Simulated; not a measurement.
## Geometry relaxation, with input and output: AlSiNH6Cl2

AlSiNH6Cl2, computed with RKS PBE0-D4/def2-SVP.

The input holds or restrains some coordinates. It belongs to a series of runs on one base structure; here: pulled along the bonds that form and break, towards end B.

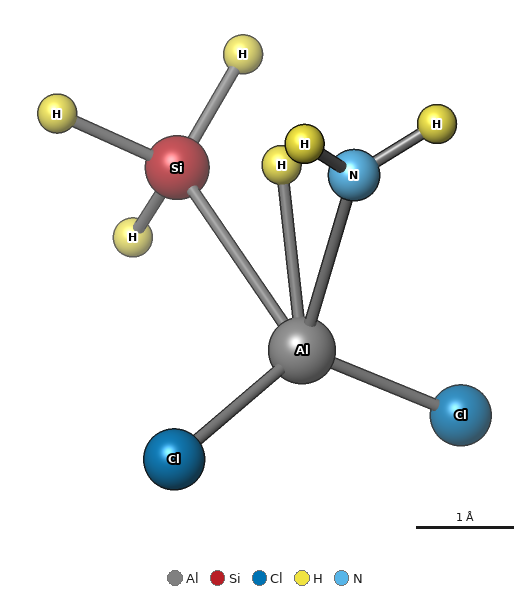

The starting structure (ball-and-stick view, seen at a tilt). Sticks mark near contacts. Bond lengths as drawn: Al–Cl 2.03 Å, Al–H 1.93 Å, Al–N 2.24 Å, Al–Si 2.71 Å, H–N 1.01 Å and H–Si 1.47 Å.

Results in brief

- outcome: converged under the restraints of the input
- total energy: −41082.0599 eV
- mean-field energy: −41081.8150 eV
- largest force (length of the vector) at the end, held atoms and coordinates included: 2.104 eV/Å
- hardware: 2 threads of Arm Neoverse V1, 24 GiB of memory available, shared host
- wall time: 39 s (CPU time 77 s)
- peak memory: 0.28 GiB

Input file
```yaml
crystal:
  periodic: [false, false, false]
  atoms:
    - { symbol: Al, position_ang: [-1.0042, -0.4965, -0.8925] }
    - { symbol: Si, position_ang: [0.9579, -0.9035, 0.9336] }
    - { symbol: Cl, position_ang: [-0.3749, -1.0234, -2.7479] }
    - { symbol: Cl, position_ang: [-2.8336, -0.8664, -0.0917] }
    - { symbol: H, position_ang: [0.1744, 0.6168, 0.1603] }
    - { symbol: "N", position_ang: [-0.4299, 1.6282, -0.4841] }
    - { symbol: H, position_ang: [2.3515, -0.717, 0.4919] }
    - { symbol: H, position_ang: [0.9357, -0.3054, 2.2813] }
    - { symbol: H, position_ang: [0.8795, -2.3442, 1.2212] }
    - { symbol: H, position_ang: [0.2389, 2.155, -1.0315] }
    - { symbol: H, position_ang: [-0.8954, 2.2565, 0.1594] }
basis:
  gaussian: { orbitals: def2-SVP }
hamiltonian:
  xc: pbe0
  dispersion: d4
relax:
  f_tol: 0.15
  max_steps: 25
  restrain:
    - { distance: [0, 5], at: 1.92, k: 30.0 }
    - { distance: [4, 1], at: 1.42, k: 30.0 }
    - { distance: [0, 1], at: 3.62, k: 30.0 }
    - { distance: [4, 5], at: 2.32, k: 30.0 }
output:
  orbitals: {}
```

Command:
```bash
dft run input.yaml --threads 2 --pin off --max-ram 3072MiB --backend cpu --events-out ev --progress --plain --runs-dir out
```

The program's output
```
The last accepted step is kept in [file] (removed where the run ends without a failure and the disk answers)
Engine: dft, aarch64-unknown-linux-gnu
Functional definition: PBE0
  parameter a = 0.25
  parameter kappa = 0.804
  parameter beta = 0.06672455060314922
  exchange = (1 - a)*pbe_x(kappa = kappa, mu = beta*pi^2/3) + a*exact_x
  correlation = pbe_c(beta = beta)
1174 factors; integrals over basis functions are off by at most 6.0e-4 eV
mean field evaluation 1: about -41075.7142 eV, gradient 4.8e1 eV
mean field evaluation 2: about -41065.1328 eV, gradient 7.8e1 eV
mean field evaluation 4: about -41080.5197 eV, gradient 2.6e0 eV
mean field evaluation 8: about -41080.5497 eV, gradient 1.7e-1 eV
mean field evaluation 16: about -41080.5498 eV, gradient 1.4e-5 eV
mean field -41080.54977900 eV, -1509.6823589815 hartree, gradient 1.4e-5 eV, S^2 0.000000; 0 other end points of the search recorded, 0 dependent functions left out
the calculation of the forces begins
reference -41080.54980975 eV, -1509.6823601115 hartree; 37, 37 occupied and 79, 79 virtual orbitals, 1174 factors
relax step   1: F+E_penalty+E_count = -41080.80972082 eV  Δ(F+E_penalty+E_count) = +0.000e0 eV  max|allowed force component| = 3.466e0 eV/Å  E_restraint = 31.36697353 eV  max|allowed force component, restraints' pulls added| = 3.063e1 eV/Å  Δτ_max = 0.0000 Å  (27 SCF iters, accepted)
  distance Al 0 - N 5 = 2.2385 Å
  distance H 4 - Si 1 = 1.8770 Å
  distance Al 0 - Si 1 = 2.7111 Å
  distance H 4 - N 5 = 1.3429 Å
these checks for a lower state are left out or cut short: starts, cluster_reference, orbital_swaps, neighbouring_geometries, increment
1174 factors; integrals over basis functions are off by at most 6.5e-4 eV
mean field -41080.01816618 eV, -1509.6628225709 hartree, gradient 1.6e-5 eV, S^2 0.000000; 0 other end points of the search recorded, 0 dependent functions left out
[... from here on the field's lines of each further geometry are left out, up to the last ...]
relax step   2: F+E_penalty+E_count = -41080.27508147 eV  Δ(F+E_penalty+E_count) = +5.346e-1 eV  max|allowed force component| = 3.648e0 eV/Å  E_restraint = 16.33023829 eV  max|allowed force component, restraints' pulls added| = 2.246e1 eV/Å  Δτ_max = 0.1949 Å  (30 SCF iters, accepted)
relax step   3: F+E_penalty+E_count = -41080.48831305 eV  Δ(F+E_penalty+E_count) = -2.132e-1 eV  max|allowed force component| = 4.536e0 eV/Å  E_restraint = 6.26585593 eV  max|allowed force component, restraints' pulls added| = 1.335e1 eV/Å  Δτ_max = 0.1949 Å  (35 SCF iters, accepted)
relax step   4: F+E_penalty+E_count = -41081.17475747 eV  Δ(F+E_penalty+E_count) = -6.864e-1 eV  max|allowed force component| = 3.424e0 eV/Å  E_restraint = 1.06626062 eV  max|allowed force component, restraints' pulls added| = 5.632e0 eV/Å  Δτ_max = 0.1949 Å  (30 SCF iters, accepted)
relax step   5: F+E_penalty+E_count = -41081.94616890 eV  Δ(F+E_penalty+E_count) = -7.714e-1 eV  max|allowed force component| = 1.760e0 eV/Å  E_restraint = 0.14376515 eV  max|allowed force component, restraints' pulls added| = 8.580e-1 eV/Å  Δτ_max = 0.1906 Å  (28 SCF iters, accepted)
relax step   6: F+E_penalty+E_count = -41081.98133219 eV  Δ(F+E_penalty+E_count) = -3.516e-2 eV  max|allowed force component| = 1.670e0 eV/Å  E_restraint = 0.14126107 eV  max|allowed force component, restraints' pulls added| = 1.822e0 eV/Å  Δτ_max = 0.1727 Å  (27 SCF iters, accepted)
relax step   7: F+E_penalty+E_count = -41082.03911959 eV  Δ(F+E_penalty+E_count) = -5.779e-2 eV  max|allowed force component| = 1.829e0 eV/Å  E_restraint = 0.09494264 eV  max|allowed force component, restraints' pulls added| = 8.979e-1 eV/Å  Δτ_max = 0.2000 Å  (28 SCF iters, accepted)
relax step   8: F+E_penalty+E_count = -41082.04883334 eV  Δ(F+E_penalty+E_count) = -9.714e-3 eV  max|allowed force component| = 1.852e0 eV/Å  E_restraint = 0.09300224 eV  max|allowed force component, restraints' pulls added| = 4.783e-1 eV/Å  Δτ_max = 0.0537 Å  (28 SCF iters, accepted)
the calculation of the forces begins
reference -41081.81495652 eV, -1509.7288533979 hartree; 37, 37 occupied and 79, 79 virtual orbitals, 1174 factors
relax step   9: F+E_penalty+E_count = -41082.05986346 eV  Δ(F+E_penalty+E_count) = -1.103e-2 eV  max|allowed force component| = 1.840e0 eV/Å  E_restraint = 0.09453335 eV  max|allowed force component, restraints' pulls added| = 3.397e-2 eV/Å  Δτ_max = 0.0545 Å  (28 SCF iters, accepted)
```

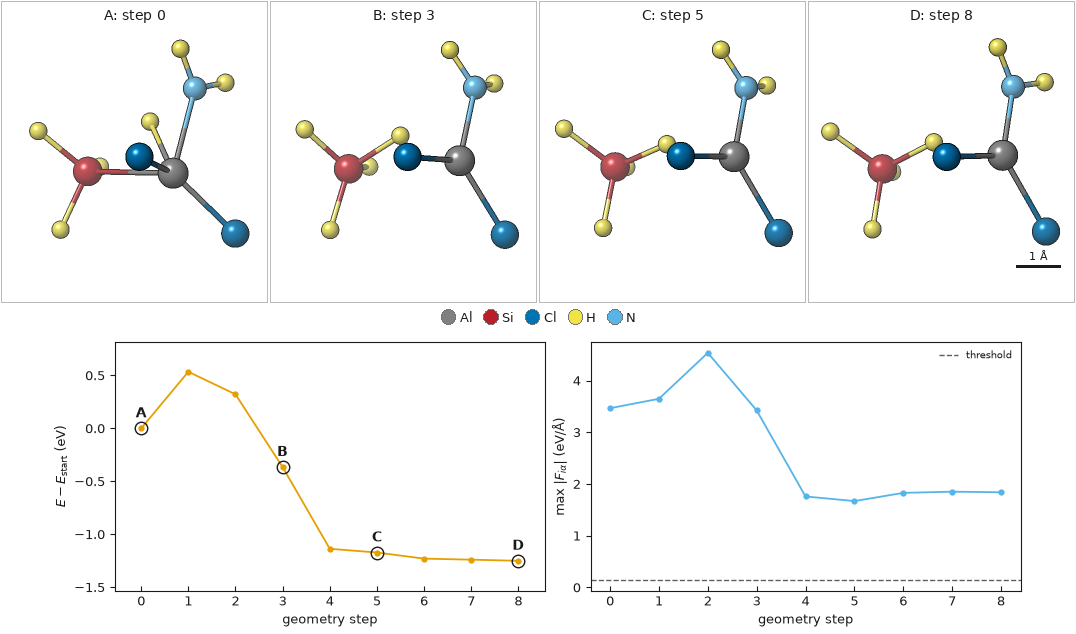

Frames of the restrained relaxation (ball-and-stick view, seen at a tilt) above the curves, on which the letters mark them (the first geometry is step 0 here and step 1 in the log).

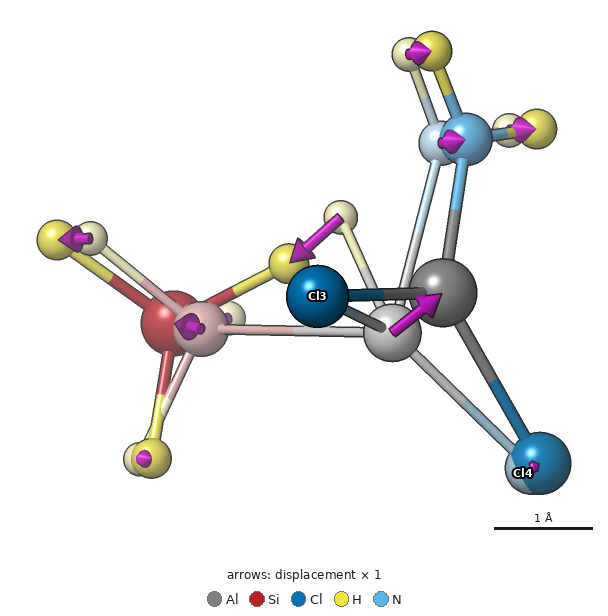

Start (faint) and end (solid) with the displacements as pink arrows, at true length (ball-and-stick view, seen at a tilt). The two geometries are laid on each other by the best rigid fit. The atom that moves furthest after the best rigid fit is H5 (0.72 Å). Largest moves by element: H 0.72 Å, Al 0.68 Å, Si 0.41 Å, N 0.33 Å, Cl 0.10 Å. Distances before and after: Al1–Si2 2.711 → 3.615 Å, Si2–H5 1.877 → 1.457 Å, Al1–H5 1.933 → 2.349 Å, Al1–N6 2.239 → 1.852 Å. New bonds form: Si2–H5 (1.88 → 1.46 Å). Among the angles that change: Cl3–Al1–N6 109.5° → 120.2°, H8–Si2–H9 102.6° → 109.5°, Cl3–Al1–Cl4 126.3° → 120.0°. The energy falls by 1.250 eV in 8 geometry steps. The largest force component goes from 3.5 to 1.8 eV/Å. (Atoms are counted from 1 in the order of the input.)

```
  distance Al 0 - N 5 = 1.8522 Å
  distance H 4 - Si 1 = 1.4574 Å
  distance Al 0 - Si 1 = 3.6150 Å
  distance H 4 - N 5 = 2.3369 Å
1174 factors; integrals over basis functions are off by at most 6.0e-4 eV
mean field -41081.81492479 eV, -1509.7288522316 hartree, gradient 6.3e-6 eV, S^2 0.000000; 1 other end points of the search recorded, 0 dependent functions left out
the calculation of the forces begins
reference -41081.81495652 eV, -1509.7288533979 hartree; 37, 37 occupied and 79, 79 virtual orbitals, 1174 factors
Total energy: -41082.05989520 eV, -1509.7378547282 hartree
Atom 0 at    -1.289275     0.042899    -1.169316 Å, force     0.804223     1.840435     0.627240 eV/Å
Atom 1 at     1.269840    -0.907249     1.200557 Å, force     0.534153    -0.662107     0.512668 eV/Å
Atom 2 at    -0.376282    -1.024751    -2.714899 Å, force     0.028035    -0.013657    -0.022185 eV/Å
Atom 3 at    -2.886064    -0.800120    -0.119142 Å, force    -0.020996    -0.002537     0.018340 eV/Å
Atom 4 at     0.438230     0.001281     0.421460 Å, force    -0.378593     0.324252    -0.347375 eV/Å
Atom 5 at    -0.667577     1.724683    -0.704716 Å, force    -0.950263    -1.496157    -0.751596 eV/Å
Atom 6 at     2.671265    -0.830762     0.691676 Å, force    -0.015729     0.001676    -0.000217 eV/Å
Atom 7 at     1.221384    -0.469565     2.627212 Å, force     0.003126    -0.006339    -0.008271 eV/Å
Atom 8 at     0.775792    -2.312193     1.094308 Å, force    -0.008897     0.015442    -0.016962 eV/Å
Atom 9 at     0.013793     2.237286    -1.252904 Å, force    -0.002065    -0.006033    -0.008444 eV/Å
Atom 10 at    -1.171205     2.338592    -0.074236 Å, force     0.007005     0.005026    -0.003201 eV/Å
Dipole moment:     0.138900     0.441049     0.094282 e Å
```

Trajectory as extended XYZ (Å, eV, eV/Å), 9 frames, from step=1 to step=9
```
11
Properties=species:S:1:pos:R:3:forces:R:3 step=1 energy=-41080.80972
Al   -1.0042   -0.4965   -0.8925    1.7283   2.0969   1.5505
Si    0.9579   -0.9035    0.9336   -0.2810  -0.5246  -0.3085
Cl   -0.3749   -1.0234   -2.7479    0.3525  -0.3642  -1.2618
Cl   -2.8336   -0.8664   -0.0917   -1.2159  -0.2454   0.4496
H     0.1744    0.6168    0.1603   -0.9551   2.5533  -1.0351
N    -0.4299    1.6282   -0.4841    0.4544  -3.4658   0.6596
H     2.3515   -0.7170    0.4919    0.3958   0.1959  -0.3759
H     0.9357   -0.3054    2.2813   -0.2510   0.3955   0.3817
H     0.8795   -2.3442    1.2212   -0.2065  -0.6234  -0.0231
H     0.2389    2.1550   -1.0315    0.2545  -0.0139  -0.3001
H    -0.8954    2.2565    0.1594   -0.2760  -0.0043   0.2631
11
Properties=species:S:1:pos:R:3:forces:R:3 step=2 energy=-41080.27508
Al   -1.0958   -0.3929   -0.9821    2.0592   3.6476   1.7224
Si    1.0376   -0.8810    1.0059   -0.9594  -0.6345  -1.0336
Cl   -0.3722   -1.0262   -2.7619    0.4471  -0.5229  -1.1181
Cl   -2.8475   -0.8680   -0.0878   -1.1136  -0.4129   0.5542
H     0.2606    0.4667    0.2498   -0.8005   0.1139  -0.7645
N    -0.5022    1.6459   -0.5545   -0.0697  -2.5535   0.1113
H     2.3649   -0.7137    0.4873    1.1830   0.2116  -0.4258
H     0.9349   -0.2968    2.2969   -0.0438   0.6718   1.4938
H     0.8790   -2.3464    1.2215   -0.3150  -0.1947  -0.1849
H     0.2387    2.1556   -1.0344   -0.1341  -0.1535  -0.2332
H    -0.8982    2.2570    0.1593   -0.2533  -0.1728  -0.1217
11
Properties=species:S:1:pos:R:3:forces:R:3 step=3 energy=-41080.48831
Al   -1.1662   -0.2703   -1.0538    1.6607   4.5358   1.2795
Si    1.1042   -0.8760    1.0659   -0.8768  -0.6532  -1.0325
Cl   -0.3672   -1.0322   -2.7696    0.3595  -0.5023  -0.5989
Cl   -2.8553   -0.8732   -0.0819   -0.6202  -0.4354   0.4323
H     0.3499    0.3195    0.3413   -0.6403  -1.0900  -0.5498
N    -0.5914    1.6756   -0.6408   -0.4872  -1.7043  -0.4198
H     2.3821   -0.7120    0.4830    1.6907   0.1587  -0.4513
H     0.9363   -0.2892    2.3189    0.0982   0.7685   2.2277
H     0.8743   -2.3474    1.2184   -0.4311   0.0741  -0.3263
H     0.2340    2.1521   -1.0363   -0.5757  -0.5591  -0.0771
H    -0.9008    2.2532    0.1549   -0.1779  -0.5927  -0.4837
11
Properties=species:S:1:pos:R:3:forces:R:3 step=4 energy=-41081.17476
Al   -1.2432   -0.1101   -1.1339    1.2351   3.4239   0.9347
Si    1.1748   -0.8849    1.1291   -0.6731  -0.8390  -0.7530
Cl   -0.3624   -1.0407   -2.7690    0.0535  -0.1702  -0.0651
Cl   -2.8556   -0.8813   -0.0768   -0.0952  -0.1574   0.0684
H     0.4216    0.1845    0.4139   -0.8322  -0.6753  -0.7474
N    -0.6716    1.7028   -0.7196   -0.4017  -1.0568  -0.2938
H     2.4193   -0.7114    0.4772    1.7395   0.0824  -0.2959
H     0.9432   -0.2782    2.3666    0.2645   0.6175   2.2335
H     0.8624   -2.3459    1.2094   -0.3548   0.1770  -0.2865
H     0.2147    2.1327   -1.0355   -0.6578  -0.6673  -0.1904
H    -0.9034    2.2327    0.1387   -0.2779  -0.7346  -0.6044
11
Properties=species:S:1:pos:R:3:forces:R:3 step=5 energy=-41081.94617
Al   -1.3075    0.0521   -1.2012    0.8332   1.4568   0.6749
Si    1.2298   -0.8682    1.1800   -0.3845  -0.6833  -0.2952
Cl   -0.3815   -1.0341   -2.7413   -0.0943   0.1395   0.0573
Cl   -2.8350   -0.8753   -0.1005    0.0351   0.1334  -0.1073
H     0.3755    0.0179    0.3720   -0.4031  -0.0673  -0.3341
N    -0.7236    1.7469   -0.7690   -1.0465  -1.7598  -1.0366
H     2.5402   -0.7331    0.5545    0.7372   0.0382   0.0271
H     1.0648   -0.3084    2.5102    0.2518   0.1860   0.8093
H     0.8109   -2.3066    1.1659   -0.0384   0.1622  -0.0466
H     0.1601    2.1078   -1.0617    0.6899   0.1154  -0.5973
H    -0.9339    2.2011    0.0912   -0.5804   0.2789   0.8485
11
Properties=species:S:1:pos:R:3:forces:R:3 step=6 energy=-41081.98133
Al   -1.3146    0.0123   -1.2005    0.5666   1.6703   0.4592
Si    1.2570   -0.8513    1.2001    0.3487  -0.6488   0.3704
Cl   -0.4422   -0.9959   -2.8212   -0.0511   0.0455   0.1400
Cl   -2.9437   -0.8222   -0.1708    0.1588   0.0523  -0.0792
H     0.3692   -0.0323    0.3649   -0.2248   0.2201  -0.2043
N    -0.7315    1.7052   -0.7708    0.2059   0.3064   0.3553
H     2.6460   -0.7477    0.6787    0.0672   0.0165  -0.0542
H     1.2076   -0.3474    2.5993   -0.0365   0.0473   0.0588
H     0.8028   -2.2734    1.1578    0.0300   0.0089   0.0151
H     0.1598    2.1280   -1.1498   -1.4691  -0.7345   0.5338
H    -1.0104    2.2249    0.1124    0.4044  -0.9841  -1.5949
11
Properties=species:S:1:pos:R:3:forces:R:3 step=7 energy=-41082.03912
Al   -1.2771    0.0382   -1.2109    0.7067   1.8289   0.7905
Si    1.2577   -0.9059    1.1934    0.5909  -0.5977   0.5776
Cl   -0.3969   -1.0612   -2.7560    0.0078   0.0671   0.0148
Cl   -2.8668   -0.7710   -0.1187   -0.0180  -0.0367  -0.0298
H     0.4089   -0.0479    0.3798   -0.3923   0.3057  -0.3728
N    -0.6744    1.7126   -0.7046   -0.6505  -0.6722  -0.7265
H     2.6590   -0.8070    0.6871   -0.0205  -0.0131  -0.0081
H     1.1999   -0.4120    2.6023   -0.0117  -0.0106  -0.0257
H     0.7992   -2.3231    1.1423   -0.0129  -0.0257  -0.0220
H     0.0278    2.2676   -1.2053   -0.3268  -0.3920   0.1573
H    -1.1374    2.3097   -0.0092    0.1274  -0.4537  -0.3553
11
Properties=species:S:1:pos:R:3:forces:R:3 step=8 energy=-41082.04883
Al   -1.2801    0.0448   -1.1932    0.7479   1.8523   0.6987
Si    1.2661   -0.9028    1.1975    0.6135  -0.6467   0.5813
Cl   -0.4123   -1.0609   -2.7340    0.0888   0.0263  -0.0670
Cl   -2.8727   -0.7971   -0.1435   -0.0982  -0.0286   0.0794
H     0.4423   -0.0100    0.3982   -0.4156   0.3440  -0.3887
N    -0.6717    1.7223   -0.7023   -0.7989  -1.0696  -0.7560
H     2.6713   -0.8295    0.6972   -0.0188  -0.0070  -0.0035
H     1.2133   -0.4388    2.6160   -0.0074  -0.0018  -0.0139
H     0.7794   -2.3094    1.1191   -0.0272  -0.0233  -0.0302
H     0.0188    2.2613   -1.2253   -0.1873  -0.2028   0.1108
H    -1.1545    2.3202   -0.0298    0.1032  -0.2428  -0.2110
11
Properties=species:S:1:pos:R:3:forces:R:3 step=9 energy=-41082.05986
Al   -1.2893    0.0429   -1.1693    0.8042   1.8404   0.6272
Si    1.2698   -0.9072    1.2006    0.5342  -0.6621   0.5127
Cl   -0.3763   -1.0248   -2.7149    0.0280  -0.0137  -0.0222
Cl   -2.8861   -0.8001   -0.1191   -0.0210  -0.0025   0.0183
H     0.4382    0.0013    0.4215   -0.3786   0.3243  -0.3474
N    -0.6676    1.7247   -0.7047   -0.9503  -1.4962  -0.7516
H     2.6713   -0.8308    0.6917   -0.0157   0.0017  -0.0002
H     1.2214   -0.4696    2.6272    0.0031  -0.0063  -0.0083
H     0.7758   -2.3122    1.0943   -0.0089   0.0154  -0.0170
H     0.0138    2.2373   -1.2529   -0.0021  -0.0060  -0.0084
H    -1.1712    2.3386   -0.0742    0.0070   0.0050  -0.0032
```

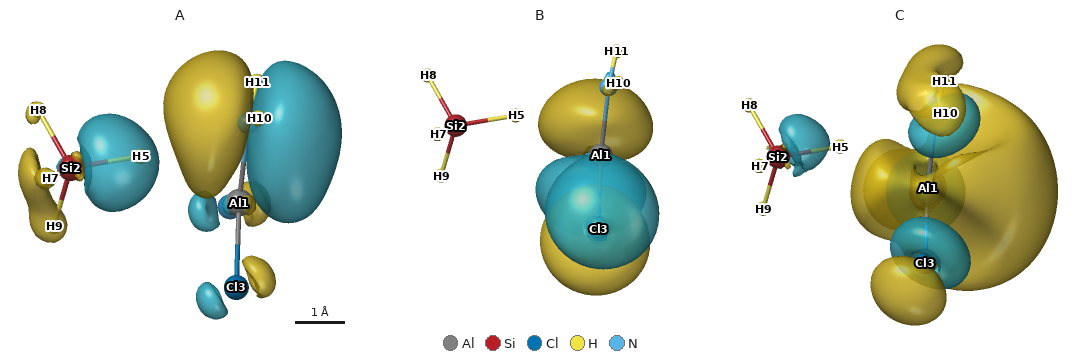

Three frontier orbitals at ±0.06 Å⁻³ᐟ² (yellow and cyan are the two phases). B is the HOMO−1 (−9.07 eV). A is the HOMO (−7.26 eV). C is the LUMO (−0.44 eV). It lies mainly on Al1 (55 %), Cl3 (15 %), Cl4 (15 %) and N6 (10 %). The HOMO–LUMO gap is 6.82 eV between the orbital energies.

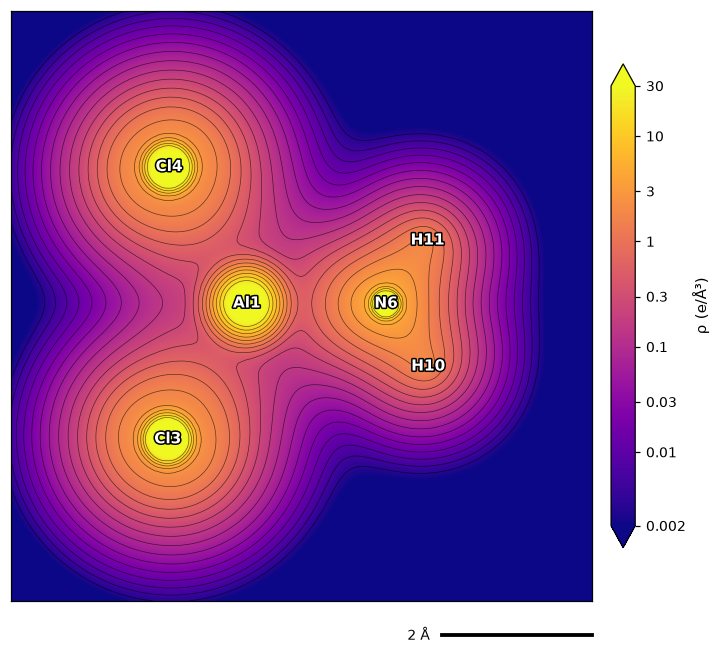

Electron density on the plane of atoms Cl3, Al1 and N6.
